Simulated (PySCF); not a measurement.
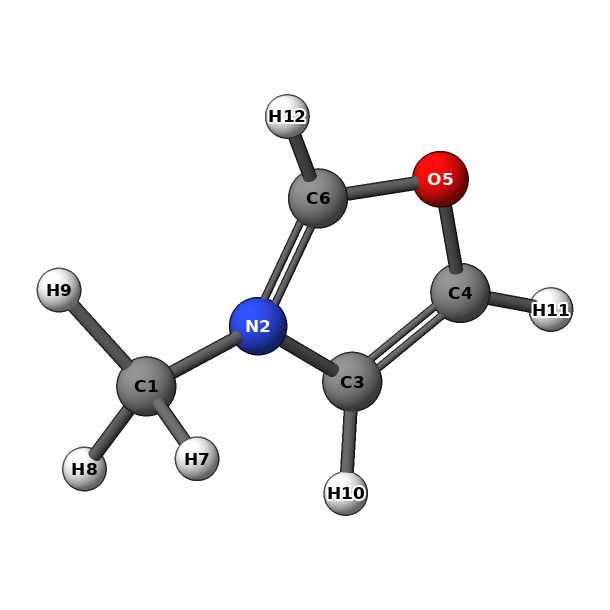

The questions are on isotropic NMR shieldings of the H atoms. The species has charge +1 and is a spin singlet. Geometry: a distorted geometry made from a computed GFN2-xTB structure, not a minimum. Level of theory: GIAO PBE0/pcSseg-1 NMR shielding, non-relativistic, gas phase (PySCF 2.14.0).

Give the isotropic NMR shieldings of the H atoms atom by atom.

| atom | σ (ppm) |
| --- | --- |
| H7 | 25.22 |
| H8 | 23.92 |
| H9 | 22.80 |
| H10 | 24.83 |
| H11 | 23.01 |
| H12 | 23.37 |

The PBE0/pcSseg-1 NMR shielding run behind this (12 atoms in its input) took 10 s on one thread (processor not recorded).
